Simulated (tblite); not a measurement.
# C$_{7}$H$_{5}$OSi: frequency calculation

- system: C$_{7}$H$_{5}$OSi, multiplicity 2
- method: GFN2-xTB harmonic vibrations, gas phase (tblite 0.8.0)

It belongs to a series of runs on one base structure; here: H removed from Si.

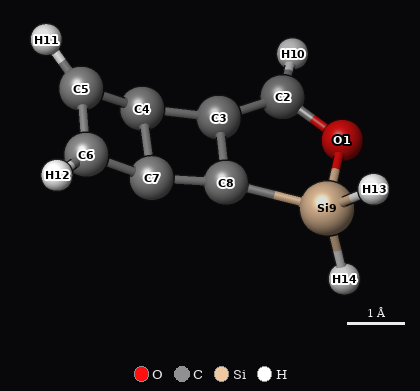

*The structure as given in the input (ball-and-stick view, seen at a tilt; atoms are numbered from 1 in the order of the input).*

Bond lengths as drawn: C–C 1.35 to 1.54 Å, C–H 1.07 to 1.08 Å, C–O 1.35 Å, C–Si 1.86 Å, H–Si 1.46 Å and O–Si 1.69 Å.

Input
```
{"job": {"kind": "ir", "xc": "GFN2-xTB", "basis": "xTB"}, "charge": 0, "multiplicity": 2}
O     -2.469695     0.620736     0.168608
C     -1.440996     1.163786     0.861924
C     -0.264923     0.525111     0.663470
C      1.149956     0.364470     0.793273
C      2.496121     0.432923     0.448445
C      2.434222    -0.746097    -0.360186
C      1.038904    -0.861072    -0.136541
C     -0.315433    -0.634203    -0.266973
Si    -2.092654    -0.688896    -0.824984
H     -1.687465     1.999374     1.494668
H      3.273711     1.150651     0.649003
H      3.133138    -1.268072    -0.986865
H     -2.371708    -0.247517    -2.186281
H     -2.883857    -1.811667    -0.339728
```

The first line tells a small driver script what to run in tblite; the rest is the geometry in Å.

Machine: 1 CPU thread, shared host.

Run as:
```bash
OMP_NUM_THREADS=1 python <driver script> task.json out
```

What the program printed
```
mode    cm-1     km/mol
  1      56.9      3.12
  2     132.1      1.32
  3     238.3      0.76
  4     277.0      5.41
  5     312.0      3.38
  6     406.7     25.36
  7     472.5     22.06
  8     484.3     20.69
  9     514.5      1.95
 10     572.3     74.82
 11     603.4     21.24
 12     628.6    103.61
 13     650.9     12.04
 14     662.7      8.64
 15     666.2     52.03
 16     701.5     12.56
 17     773.5    202.41
 18     780.6     96.68
 19     805.2      6.21
 20     902.1     45.12
 21     932.0      5.21
 22     972.9     25.93
 23    1076.3     10.05
 24    1110.8      2.80
 25    1120.8    211.89
 26    1168.4      4.80
 27    1207.0     91.68
 28    1239.1      6.67
 29    1447.3     56.22
 30    1539.9      0.97
 31    1654.4     36.83
 32    2289.9    399.78
 33    2312.6    216.63
 34    3076.9     53.81
 35    3092.7     20.63
 36    3111.5     38.43
```

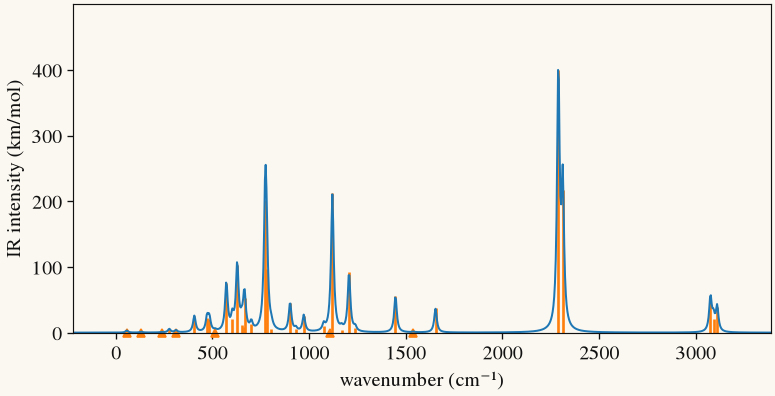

*Harmonic infrared spectrum, unscaled: sticks (degenerate modes added up, dark ones marked on the axis) with a Lorentzian envelope of 16 cm⁻¹ full width, scaled to the tallest stick.*

36 modes from 57 to 3112 cm⁻¹, none imaginary. The strongest line is at 2290 cm⁻¹ (400 km/mol).

Summary

```csv
quantity,value
outcome,converged
total energy,−629.0846 eV
zero-point energy,54.3150 kcal/mol
wall time,0.53 s
peak memory,0.18 GiB
```

Hardware used: one thread of Arm Neoverse V1. The machine was shared with other jobs.
